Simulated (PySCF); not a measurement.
Run report: C4H5ClF2O2, excited-state calculation

The run: excited-state calculation of C4H5ClF2O2. Method and program: TDA KT3/def2-SVPD, vertical, gas phase, core orbitals frozen in the response (PySCF 2.14.0).

The geometry comes from this level: GFN2-xTB. It belongs to a series of runs on one base structure; here: KT3/def2-SVPD; 25 states, TDA; aux def2-qzvpp-jkfit.

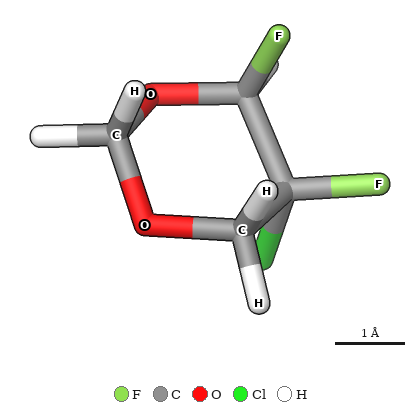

*The input geometry (stick view, seen at a tilt).*

The input
```
{"job": {"kind": "uv", "xc": "KT3", "basis": "def2-SVPD", "nstates": 25, "ntriplets": 5, "tda": true, "scf": {"aux": "def2-qzvpp-jkfit"}}, "charge": 0, "multiplicity": 1}
F      0.109725    -1.209518     1.595177
C     -0.286579    -1.228603     0.272185
O      0.809854    -1.214219    -0.547946
C      1.547854    -0.006564    -0.464171
O      0.783305     1.109369    -0.785464
C     -0.309435     1.265116     0.086042
C     -1.180646     0.007279     0.043371
F     -2.153071     0.062513     0.993682
Cl    -1.963663    -0.168660    -1.543439
H     -0.829052    -2.168098     0.113396
H      2.336653    -0.087367    -1.212297
H      1.975271     0.089240     0.549956
H     -0.866064     2.141611    -0.248591
H      0.025170     1.407428     1.125931
```

The first line tells a small driver script what to run in PySCF; the rest is the geometry in Å.

Launched with:
```bash
OMP_NUM_THREADS=1 python <driver script> task.json out
```

Log
```
final grid: 129064 points
cycle   1  E = -974.9178132651  dE =  1.372e+00  |g| = 1.117e+00  |ddm| = 6.226e+00
cycle   2  E = -974.2452335399  dE =  6.726e-01  |g| = 2.216e+00  |ddm| = 4.481e+00
cycle   3  E = -975.1337719908  dE = -8.885e-01  |g| = 1.499e-01  |ddm| = 3.220e+00
cycle   4  E = -975.1375442046  dE = -3.772e-03  |g| = 9.093e-02  |ddm| = 4.817e-01
cycle   5  E = -975.1393688522  dE = -1.825e-03  |g| = 2.475e-02  |ddm| = 1.968e-01
cycle   6  E = -975.1394935454  dE = -1.247e-04  |g| = 7.815e-03  |ddm| = 4.909e-02
cycle   7  E = -975.1395047579  dE = -1.121e-05  |g| = 2.566e-03  |ddm| = 1.332e-02
cycle   8  E = -975.1395061782  dE = -1.420e-06  |g| = 4.493e-04  |ddm| = 4.609e-03
cycle   9  E = -975.1395062227  dE = -4.453e-08  |g| = 1.388e-04  |ddm| = 1.017e-03
cycle  10  E = -975.1395062267  dE = -3.993e-09  |g| = 3.981e-05  |ddm| = 2.722e-04
cycle  11  E = -975.1395062269  dE = -2.067e-10  |g| = 2.553e-05  |ddm| = 9.197e-05
converged SCF energy = -975.1395062269

Static polarisability (au): isotropic 70.961, principal 66.306 68.896 77.680

Singlet excitations
state   eV       nm        f      main configurations
  1   6.0920    203.5   0.00220   H->L 0.99
  2   6.5621    188.9   0.00507   H-1->L 0.97
  3   6.7650    183.3   0.01260   H->L+1 0.99
  4   7.2278    171.5   0.00346   H->L+2 0.93
  5   7.2462    171.1   0.00550   H-1->L+1 0.89
  6   7.3032    169.8   0.00531   H-2->L 0.93
  7   7.4035    167.5   0.00552   H-3->L 0.92
  8   7.4557    166.3   0.01660   H->L+3 0.97
  9   7.5786    163.6   0.02929   H->L+4 0.99
 10   7.6954    161.1   0.00079   H-1->L+2 0.84, H-4->L 0.12
 11   7.7283    160.4   0.00752   H->L+5 0.94
 12   7.7851    159.3   0.00832   H-2->L+1 0.75, H-4->L 0.19
 13   7.8521    157.9   0.00503   H-3->L+1 0.55, H-4->L 0.26, H-2->L+1 0.11
 14   7.8734    157.5   0.03025   H-3->L+1 0.37, H-4->L 0.32, H-2->L+1 0.12
 15   7.9515    155.9   0.04826   H-1->L+3 0.86
 16   8.0339    154.3   0.00644   H->L+6 0.55, H-1->L+4 0.41
 17   8.0617    153.8   0.01634   H-1->L+4 0.57, H->L+6 0.36
 18   8.2105    151.0   0.00047   H-1->L+5 0.79, H-2->L+2 0.16
 19   8.2283    150.7   0.00015   H-2->L+2 0.73, H-1->L+5 0.16
 20   8.2956    149.5   0.00675   H-3->L+2 0.52, H-5->L 0.41
 21   8.3053    149.3   0.00567   H->L+7 0.93
 22   8.4291    147.1   0.00341   H-4->L+1 0.65, H-5->L 0.13, H-3->L+2 0.10
 23   8.4684    146.4   0.01695   H-2->L+3 0.29, H-4->L+1 0.21, H-5->L 0.15
 24   8.4837    146.1   0.00810   H-1->L+6 0.81, H-4->L+1 0.08
 25   8.5174    145.6   0.03103   H-2->L+3 0.60, H-3->L+3 0.14

Triplet excitations (Tamm-Dancoff, eV): 5.8383 6.3416 6.6682 6.7431 6.8002
```

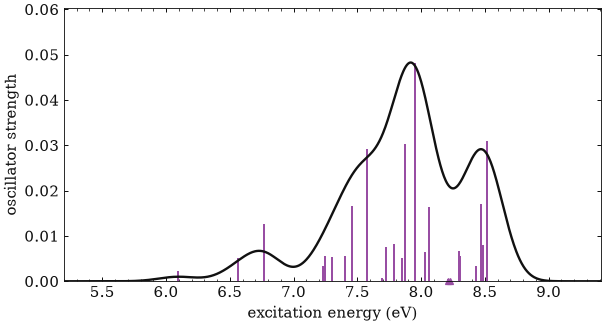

*Computed excitations as sticks (degenerate states added up, dark ones marked on the axis), with a Gaussian envelope of 0.35 eV full width at half maximum, scaled to the tallest.*

Of the 25 states the lowest lies at 6.09 eV (f = 0.002); the strongest line is at 7.95 eV, or 156 nm (f = 0.048).

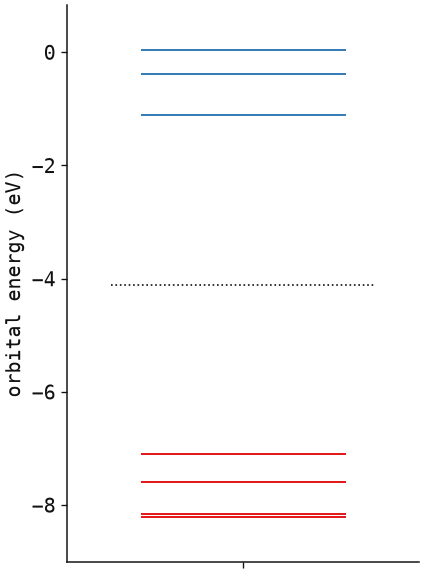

*Orbital energies near the frontier; the dotted line parts filled from empty levels, and levels within 0.02 eV of each other stand side by side.*

Highest filled −7.10 eV, lowest empty −1.11 eV, 5.99 eV apart.

Key numbers

```tsv
quantity	value
outcome	converged
total energy	−975.139506 hartree
HOMO	−7.10 eV
LUMO	−1.11 eV
dipole moment	1.47 D
mean polarisability	70.96 a.u.
lowest singlet excitation	6.09 eV
hardware	1 CPU thread, shared host
wall time	42 s
peak memory	0.74 GiB
```

Notes

Settings chosen away from the usual ones: KT3/def2-SVPD; 25 states, TDA; aux def2-qzvpp-jkfit.

Hardware: one thread of Arm Neoverse V2. The machine was shared with other jobs.
